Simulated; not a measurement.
# MgH4: from a guess to a relaxed structure, part 3 of 3

Where does this trial cell of MgH4 go when cell and atoms are let free?

DFT PBE, scalar-relativistic, plane waves, PAW. Earlier steps stand in the parts before.

**4. Final relaxation**

The end of the coarse run is made exact in the group found at a tolerance of 0.06 Å and reduced to its primitive cell.

input.yaml reads:

```yaml
crystal:
  lattice:
    - [3.0986661146, 0.0, 0.0]
    - [-1.5493330573, 2.6835235731, 0.0]
    - [0.0, 0.0, 3.9810654656]
  atoms:
    - { symbol: Mg, position: [0.0, 0.0, 0.0] }
    - { symbol: H, position: [0.5, 0.0, 0.5] }
    - { symbol: H, position: [0.0, 0.5, 0.5] }
    - { symbol: H, position: [0.5, 0.5, 0.5] }
    - { symbol: H, position: [0.0, 0.0, 0.5] }
basis:
  ecutwfc: 420
kpoints:
  mp_grid: { grid: [15, 15, 10] }
hamiltonian:
  xc: pbe
scf:
  occupations: { method: gaussian, width: 0.1 }
output:
  forces: true
  stress: true
  eigenvalues: true
relax:
  adjacent_minimum: "off"
  f_tol: 0.01
  max_steps: 80
  cell: { stress_tol: 0.05 }
```

Started as:

```sh
dft run input.yaml --threads 1 --pin off --max-ram 2048MiB --backend cpu --events-out ev --progress --plain --runs-dir out
```

What it wrote:

```text
Warning: RAYON_NUM_THREADS=1 ignored (pool sized by the plan → 1); use --threads N
Engine: dft, x86_64-unknown-linux-gnu
Pseudopotentials: kind: paw
Pseudopotential: Mg, paw, valence charge 10, recommended cutoff 420 eV (normal), Mg.paw
Pseudopotential: H, paw, valence charge 1, recommended cutoff 420 eV (normal), H.paw
Functional definition: PBE
  parameter kappa = 0.804
  parameter beta = 0.06672455060314922
  exchange = pbe_x(kappa = kappa, mu = beta*pi^2/3)
  correlation = pbe_c(beta = beta)
Crystal: 5 atoms, lattice volume = 33.104 Å³
Basis set: ecut = 420 eV, 637 PW (Γ), exchange–correlation on 48×48×54 points (8 copies of the dense FFT grid, shifted against one another)
Bands: 12, of which v1, the nominal top of the filled ones, is band 7 counted from 1 (6 counted from 0)
Symmetry: 24 space group operations
Space group: P6/mmm (ITA 191), of the structure as read, at distance tolerance 3.2e-5 Å
k-points: 162 of 2250
Non-local potential: Mg, projectors of the file, l = 0: 3, l = 1: 2, l = 2: 1
Non-local potential: H, projectors of the file, l = 0: 2, l = 1: 1
PAW form: soft (Blöchl's): semilocal exchange-correlation on the pseudo side does not see the compensation charge
PAW one-centre angular grid: Mg, 110 points (default); XC on 64 Gauss nodes
PAW one-centre angular grid: H, 110 points (default); XC on 64 Gauss nodes
Initial density: superposition of atomic densities (neutral atoms: chi_scale 0, normalization atom), corrected by the library's trained network
Initial wavefunctions: pseudopotential atomic-orbital guess
Functional: x = pbe(κ = 0.804, μ = 0.2195149727645171), c = pbe(β = 0.06672455060314922)
SCF iter   1: F=—  HF=-1983.118570 eV  |F-HF|=—  |Δ(HF+E_count)|=         —  Δρ=1.04e-2  dr2=7.72e-2  ethr=1.77e-3  ⟨swp⟩=5.0  Hψ=11448  notcnv=0
preconditioner: auto → none  [metal: Δε(μ)=0.015 eV  Ē_g=10.797 eV  σ=0.100 eV  W_gap=0.08  n_scr=8 (ndim 8)  ℏωp=15.8 eV  f_vac=0.000  D(μ)=0.95/eV (n_scr^D=2)  sad-step TF]
SCF iter   2: F=—  HF=-1983.104583 eV  |F-HF|=—  |Δ(HF+E_count)|=   1.40e-2  Δρ=5.82e-3  dr2=2.77e-2  ethr=5.51e-4  ⟨swp⟩=1.1  Hψ=3263  notcnv=0  defer=24
SCF iter   3: F=—  HF=-1983.096714 eV  |F-HF|=—  |Δ(HF+E_count)|=   7.87e-3  Δρ=1.06e-3  dr2=1.92e-4  ethr=1.98e-4  ⟨swp⟩=2.0  Hψ=2401  notcnv=0  defer=24
SCF iter   4: F=—  HF=-1983.096662 eV  |F-HF|=—  |Δ(HF+E_count)|=   5.14e-5  Δρ=2.56e-4  dr2=1.15e-5  ethr=1.37e-6  ⟨swp⟩=2.3  Hψ=3057  notcnv=0  defer=31
SCF iter   5: F=—  HF=-1983.096734 eV  |F-HF|=—  |Δ(HF+E_count)|=   7.14e-5  Δρ=4.13e-5  dr2=5.26e-7  ethr=8.23e-8  ⟨swp⟩=2.1  Hψ=2819  notcnv=0  defer=43
SCF iter   6: F=-1983.096733 eV  HF=-1983.096733 eV  |F-HF|=3.67e-9  |Δ(HF+E_count)|=   1.38e-7  Δρ=5.21e-6  dr2=8.63e-9  ethr=7.14e-10  ⟨swp⟩=7.3  Hψ=9324  notcnv=0
SCF 1 converged in 6 iterations: F = -1983.096733 eV  dr2 = 8.63e-9
relax step   1: F+E_penalty+E_count = -1983.09673349 eV  Δ(F+E_penalty+E_count) = +0.000e0 eV  max|allowed force component| = 1.003e-31 eV/Å  Δτ_max = 0.0000 Å  P = +0.672 GPa  Ω = 33.104 Å³  (6 SCF iters, dr2 threshold 1.00e-7 eV, accepted)
Crystal: 5 atoms, lattice volume = 33.074 Å³
Basis set: ecut = 420 eV, 625 PW (Γ), exchange–correlation on 48×48×54 points (8 copies of the dense FFT grid, shifted against one another)
Initial density: handed on by an earlier stage of this run
Initial wavefunctions: those handed on with the density
iter 1 solved again at ethr=2.51e-4 eV; its pass at ethr=3.10e-3 eV (dr2=3.52e-2 eV) is discarded
SCF iter   1: F=—  HF=-1983.163462 eV  |F-HF|=—  |Δ(HF+E_count)|=         —  Δρ=6.74e-3  dr2=3.53e-2  ethr=2.51e-4  ⟨swp⟩=1.0  Hψ=14812  notcnv=0
preconditioner: auto → none  [metal: Δε(μ)=0.055 eV  Ē_g=10.858 eV  σ=0.100 eV  W_gap=0.30  n_scr=2 (ndim 8)  ℏωp=15.8 eV  f_vac=0.000  D(μ)=0.66/eV (n_scr^D=2)]
SCF iter   2: F=—  HF=-1983.153045 eV  |F-HF|=—  |Δ(HF+E_count)|=   1.04e-2  Δρ=2.26e-3  dr2=2.19e-3  ethr=2.51e-4  ⟨swp⟩=2.0  Hψ=3029  notcnv=0
SCF iter   3: F=—  HF=-1983.152474 eV  |F-HF|=—  |Δ(HF+E_count)|=   5.71e-4  Δρ=8.84e-4  dr2=2.14e-4  ethr=1.57e-5  ⟨swp⟩=1.2  Hψ=2600  notcnv=0
SCF iter   4: F=—  HF=-1983.152525 eV  |F-HF|=—  |Δ(HF+E_count)|=   5.05e-5  Δρ=1.95e-4  dr2=1.04e-5  ethr=1.53e-6  ⟨swp⟩=1.0  Hψ=1888  notcnv=0
SCF iter   5: F=-1983.152525 eV  HF=-1983.152525 eV  |F-HF|=9.98e-9  |Δ(HF+E_count)|=   6.64e-7  Δρ=1.41e-5  dr2=3.57e-8  ethr=3.57e-9  ⟨swp⟩=5.3  Hψ=9331  notcnv=0
SCF 2 converged in 5 iterations: F = -1983.152525 eV  dr2 = 3.57e-8
relax step   2: F+E_penalty+E_count = -1983.15252518 eV  Δ(F+E_penalty+E_count) = -5.579e-2 eV  max|allowed force component| = 8.349e-31 eV/Å  Δτ_max = 0.0000 Å  P = +1.409 GPa  Ω = 33.074 Å³  energy of the carried Pulay correction = +3.899e-4 eV  (5 SCF iters, dr2 threshold 5.00e-7 eV, accepted)
Crystal: 5 atoms, lattice volume = 34.456 Å³
Basis set: ecut = 420 eV, 663 PW (Γ), exchange–correlation on 48×48×54 points (8 copies of the dense FFT grid, shifted against one another)
iter 1 solved again at ethr=1.02e-4 eV; its pass at ethr=3.10e-3 eV (dr2=1.43e-2 eV) is discarded
SCF iter   1: F=—  HF=-1983.174758 eV  |F-HF|=—  |Δ(HF+E_count)|=         —  Δρ=4.05e-3  dr2=1.44e-2  ethr=1.02e-4  ⟨swp⟩=1.0  Hψ=14945  notcnv=0
preconditioner: auto → none  [metal: Δε(μ)=0.036 eV  Ē_g=10.615 eV  σ=0.100 eV  W_gap=0.20  n_scr=2 (ndim 8)  ℏωp=15.5 eV  f_vac=0.000  D(μ)=0.68/eV (n_scr^D=2)]
SCF iter   2: F=—  HF=-1983.170900 eV  |F-HF|=—  |Δ(HF+E_count)|=   3.86e-3  Δρ=1.43e-3  dr2=1.70e-3  ethr=1.02e-4  ⟨swp⟩=1.9  Hψ=2811  notcnv=0  defer=1
SCF iter   3: F=—  HF=-1983.170398 eV  |F-HF|=—  |Δ(HF+E_count)|=   5.02e-4  Δρ=4.95e-4  dr2=6.23e-5  ethr=1.22e-5  ⟨swp⟩=1.5  Hψ=2310  notcnv=0  defer=1
SCF iter   4: F=—  HF=-1983.170381 eV  |F-HF|=—  |Δ(HF+E_count)|=   1.70e-5  Δρ=1.20e-4  dr2=2.95e-6  ethr=4.45e-7  ⟨swp⟩=1.7  Hψ=2563  notcnv=0  defer=1
SCF iter   5: F=-1983.170382 eV  HF=-1983.170382 eV  |F-HF|=2.75e-8  |Δ(HF+E_count)|=   4.55e-7  Δρ=1.52e-5  dr2=3.08e-8  ethr=3.57e-9  ⟨swp⟩=6.8  Hψ=10293  notcnv=0
SCF 3 converged in 5 iterations: F = -1983.170382 eV  dr2 = 3.08e-8
relax step   3: F+E_penalty+E_count = -1983.17038174 eV  Δ(F+E_penalty+E_count) = -1.786e-2 eV  max|allowed force component| = 4.602e-31 eV/Å  Δτ_max = 0.0000 Å  P = -0.306 GPa  Ω = 34.456 Å³  energy of the carried Pulay correction = -1.284e-3 eV  (5 SCF iters, dr2 threshold 5.00e-7 eV, accepted)
[... 9 lines left out ...]
relax step   4: F+E_penalty+E_count = -1983.17160889 eV  Δ(F+E_penalty+E_count) = -1.227e-3 eV  max|allowed force component| = 9.565e-31 eV/Å  Δτ_max = 0.0000 Å  P = +0.510 GPa  Ω = 34.144 Å³  energy of the carried Pulay correction = -7.673e-4 eV  (4 SCF iters, dr2 threshold 5.00e-7 eV, accepted)
[... 7 lines left out ...]
relax step   5: F+E_penalty+E_count = -1983.17179622 eV  Δ(F+E_penalty+E_count) = -1.873e-4 eV  max|allowed force component| = 2.991e-31 eV/Å  Δτ_max = 0.0000 Å  P = +0.131 GPa  Ω = 34.387 Å³  energy of the carried Pulay correction = -1.091e-3 eV  (3 SCF iters, dr2 threshold 5.00e-7 eV, accepted)
[... 8 lines left out ...]
relax step   6: F+E_penalty+E_count = -1983.17172624 eV  Δ(F+E_penalty+E_count) = +6.998e-5 eV  max|allowed force component| = 1.078e-30 eV/Å  Δτ_max = 0.0000 Å  P = -0.002 GPa  Ω = 34.508 Å³  energy of the carried Pulay correction = -1.236e-3 eV  (4 SCF iters, dr2 threshold 1.09e-7 eV, accepted)
[... 11 lines left out ...]
relax step   7: F+E_penalty+E_count = -1983.17545878 eV  Δ(F+E_penalty+E_count) = -3.733e-3 eV  max|allowed force component| = 8.809e-31 eV/Å  Δτ_max = 0.0000 Å  P = +0.087 GPa  Ω = 34.508 Å³  stress off target by 2.66e-1 GPa  SCF on the basis re-selected at this cell (its energy is not comparable with the rows above)  (6 SCF iters)
[... 9 lines left out ...]
relax step   8: F+E_penalty+E_count = -1983.17540693 eV  Δ(F+E_penalty+E_count) = +5.185e-5 eV  max|allowed force component| = 2.058e-31 eV/Å  Δτ_max = 0.0000 Å  P = +0.019 GPa  Ω = 34.631 Å³  energy of the carried Pulay correction = -1.457e-4 eV  (4 SCF iters, dr2 threshold 1.77e-7 eV, accepted)
[... 8 lines left out ...]
relax step   9: F+E_penalty+E_count = -1983.17544130 eV  Δ(F+E_penalty+E_count) = -3.437e-5 eV  max|allowed force component| = 1.643e-31 eV/Å  Δτ_max = 0.0000 Å  P = +0.002 GPa  Ω = 34.616 Å³  energy of the carried Pulay correction = -1.330e-4 eV  (4 SCF iters, dr2 threshold 2.68e-8 eV, accepted)
iter 1 solved again at ethr=3.70e-8 eV; its pass at ethr=3.10e-3 eV (dr2=5.18e-6 eV) is discarded
SCF iter   1: F=—  HF=-1983.175570 eV  |F-HF|=—  |Δ(HF+E_count)|=         —  Δρ=1.33e-5  dr2=6.92e-9  ethr=3.70e-8  ⟨swp⟩=3.2  Hψ=16601  notcnv=0
preconditioner: auto → none  [metal: Δε(μ)=0.078 eV  Ē_g=10.630 eV  σ=0.100 eV  W_gap=0.38  n_scr=2 (ndim 8)  ℏωp=15.5 eV  f_vac=0.000  D(μ)=0.46/eV (n_scr^D=2)]
SCF iter   2: F=—  HF=-1983.175582 eV  |F-HF|=—  |Δ(HF+E_count)|=   1.23e-5  Δρ=6.51e-6  dr2=1.86e-9  ethr=4.94e-11  ⟨swp⟩=3.0  Hψ=3264  notcnv=0
SCF iter   3: F=—  HF=-1983.175582 eV  |F-HF|=—  |Δ(HF+E_count)|=   1.39e-8  Δρ=2.92e-6  dr2=3.53e-10  ethr=1.33e-11  ⟨swp⟩=2.0  Hψ=2407  notcnv=0
SCF iter   4: F=-1983.175582 eV  HF=-1983.175582 eV  |F-HF|=8.41e-12  |Δ(HF+E_count)|=   3.48e-9  Δρ=2.05e-7  dr2=3.01e-11  ethr=1.00e-12  ⟨swp⟩=3.0  Hψ=7095  notcnv=0
SCF 10 converged in 4 iterations: F = -1983.175582 eV  dr2 = 3.01e-11
relax step  10: F+E_penalty+E_count = -1983.17558209 eV  Δ(F+E_penalty+E_count) = -1.408e-4 eV  max|allowed force component| = 2.104e-31 eV/Å  Δτ_max = 0.0000 Å  P = +0.002 GPa  Ω = 34.616 Å³  stress off target by 5.93e-3 GPa  SCF on the basis re-selected at this cell (its energy is not comparable with the rows above)  (4 SCF iters)
basis re-selected at this cell: Δ(F+E_penalty+E_count) = -1.408e-4 eV, ΔP = -0.000 GPa vs the last step (what re-selecting the basis moved, of the pressure what is left beyond the Pulay correction that the steps carried, after the strain that the cell walked since its last selection, with what the two solves' SCF thresholds leave and, on support functions, any second-order correction that the steps lacked; it is no measure of the basis error at this ecutwfc). This SCF's stress stands 5.93e-3 GPa from its target on what of the cell is left free (relax.cell.stress_tol is 5.00e-2 GPa) and its largest allowed force component is 2.10e-31 eV/Å (relax.f_tol is 1.00e-2 eV/Å): within both
SCF converged after 4 iterations
Free energy (F): -1983.175582 eV
Harris-Foulkes:  -1983.175582 eV  (|F-HF|=8.41e-12)
Internal energy: -1983.173261 eV  (E = F + TS)
E sigma→0 (E₀):  -1983.174422 eV
Entropy (-TS):   -0.002321 eV (-0.464 meV/atom)
Fermi energy:    5.066129 eV
--- Per-component energies (eV) ---
  E_band       = -369.918376
  E_kinetic    = 125.148811
  E_local      = -1687.606610  (includes V_loc(G=0)·N_el)
  E_nonlocal   = 100.775059
  E_hartree    = 602.049098
  E_xc         = -63.354253
  E_vxc        = -82.100427  (∫ρ·V_xc dr)
  E_paw        = -294.059601  (= ΣΔE_a)
  E_vpaw       = -30.229252  (= ΣTr[D̂ρ^β])
  E_aug_tail   = -0.004113  (compensation charges beyond the density's cutoff)
  E_ewald      = -766.121651
  E_smearing   = -0.002321  (= −TS)
  E_closure    = -0.000000  (closes the sum)
  Σ components = -1983.175582   (vs F -1983.175582, Δ=0.00e0)
--- Forces (eV/Å), atoms counted from 1 ---
  atom   1  Mg     0.00000000     0.00000000     0.00000000
  atom   2  H     -0.00000000     0.00000000     0.00000000
  atom   3  H      0.00000000     0.00000000     0.00000000
  atom   4  H      0.00000000     0.00000000     0.00000000
  atom   5  H      0.00000000     0.00000000     0.00000000
  max |Σ_I F_I| component: 2.63e-31 eV/Å
--- Stress (GPa, compression-positive) ---
       -0.000521       0.000000       0.000000
        0.000000      -0.000521       0.000000
        0.000000       0.000000       0.005925
  P = ⅓ Tr σ = 0.0016 GPa (0.016 kbar)
--- Band table (eV; the first three rows and the last of 162) ---
  k-point 0: bands = ["-71.0392", "-37.8231", "-37.7579", "-37.7579", "-7.8372", "2.0076", "4.6813", "9.9944", "10.3659", "10.3659", "17.1754", "17.1754"]
  k-point 1: bands = ["-71.0392", "-37.8232", "-37.7579", "-37.7579", "-7.8137", "1.5645", "5.3059", "10.0042", "10.3792", "10.3792", "17.2144", "17.2144"]
  k-point 2: bands = ["-71.0392", "-37.8234", "-37.7579", "-37.7579", "-7.7501", "0.7920", "6.6279", "10.0304", "10.4143", "10.4143", "17.3252", "17.3252"]
  k-point 161: bands = ["-71.0342", "-37.8169", "-37.7905", "-37.7905", "-0.7714", "-0.3588", "-0.3588", "6.1089", "6.1089", "8.0290", "14.6709", "17.4847"]
--- Relaxed structure (8 steps of the walk, 8 accepted, 2 SCFs on fresh bases) ---
  F+E_penalty+E_count = -1983.17558209 eV   max|allowed force component| = 2.104e-31 eV/Å   (the final SCF, on the basis selected at the relaxed cell)
  cell:  # Å, volume = 34.6156 Å³
    - [3.0091181044411845, 7.713966284653711e-36, 0.0]
    - [-1.5045590522205923, 2.6059727214337416, 0.0]
    - [0.0, 0.0, 4.4143110891243875]
  atoms:
    - { symbol: Mg, position: [1.2208201451377634e-35, 1.612926741432e-35, 0.0] }
    - { symbol: H, position: [0.5, 1.0896133143161716e-35, 0.49999999999999994] }
    - { symbol: H, position: [-2.7755575615628914e-17, 0.49999999999999994, 0.49999999999999994] }
    - { symbol: H, position: [0.5, 0.49999999999999994, 0.49999999999999994] }
    - { symbol: H, position: [-5.953694902768539e-36, 5.233134271158284e-37, 0.49999999999999994] }
```

Run time: 24 s. Hardware: 1 thread of AMD EPYC 7R13 (Zen 3), shared host; peak memory 0.38 GiB.

The steps of the relaxation:

| step | E - E(step 1) (eV/cell) | largest force component (eV/Å) | pressure (GPa) | volume (Å³) |
| --- | --- | --- | --- | --- |
| 1 | 0.0000 | 0.0000 | 0.67 | 33.10 |
| 2 | -0.0558 | 0.0000 | 1.41 | 33.07 |
| 3 | -0.0736 | 0.0000 | -0.31 | 34.46 |
| 4 | -0.0749 | 0.0000 | 0.51 | 34.14 |
| 5 | -0.0751 | 0.0000 | 0.13 | 34.39 |
| 6 | -0.0750 | 0.0000 | 0.00 | 34.51 |
| 7 | -0.0787 | 0.0000 | 0.09 | 34.51 |
| 8 | -0.0787 | 0.0000 | 0.02 | 34.63 |
| 9 | -0.0787 | 0.0000 | 0.00 | 34.62 |
| 10 | -0.0788 | 0.0000 | 0.00 | 34.62 |

Step 1 is the start. Steps 7, 10 each repeat the geometry before them on a plane-wave basis chosen anew, so the energy can jump there without any move.

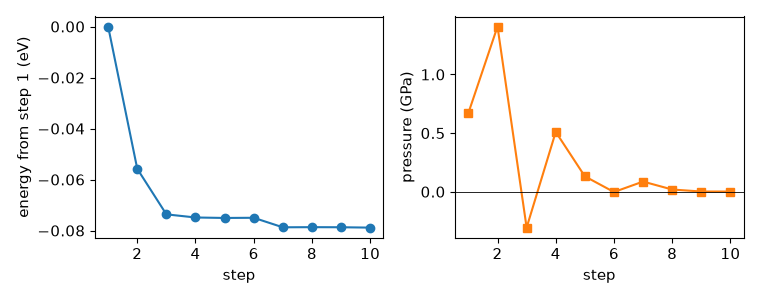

Energy and pressure along the relaxation.

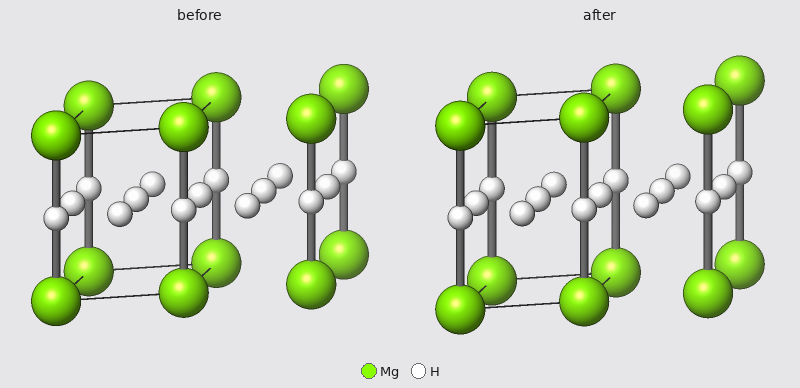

The structure before (left) and after (right) the relaxation, drawn at the same scale.

|  | before | after | change |
| --- | --- | --- | --- |
| a (Å) | 3.099 | 3.009 | -2.9 % |
| b (Å) | 3.099 | 3.009 | -2.9 % |
| c (Å) | 3.981 | 4.414 | +10.9 % |
| volume (Å³/atom) | 6.62 | 6.92 | +4.6 % |
| shortest distance (Å) | 1.549 | 1.505 | -2.9 % |
| space group (0.01 Å) | P6/mmm | P6/mmm | same |

Forces and stress were held to the start's 24 operations: a distortion of lower symmetry was not tested.

**5. Summary of results**

What follows sums up all 3 parts. Changes of volume or cell count from the first structure of part 1.

| quantity | value |
| --- | --- |
| symmetry at the end (tolerance 0.05 Å) | space group P6/mmm (No. 191) |
| conventional cell | a = 3.009 Å, b = 3.009 Å, c = 4.414 Å, α = 90.00°, β = 90.00°, γ = 120.00° |
| volume | 6.92 Å³/atom |
| energy over the elements (uncorrected; H, N, O, F and Cl as molecules) | +0.82 eV/atom |
| gap on the mesh | none (metal) |

What this shows: The space group P6/mmm (No. 191) is kept, and the volume per atom shrinks by 26.2 % from the first guess. With a positive formation energy it can't be a ground state. No finished test with a distortion of lower symmetry is shown, so the end may be a saddle point.
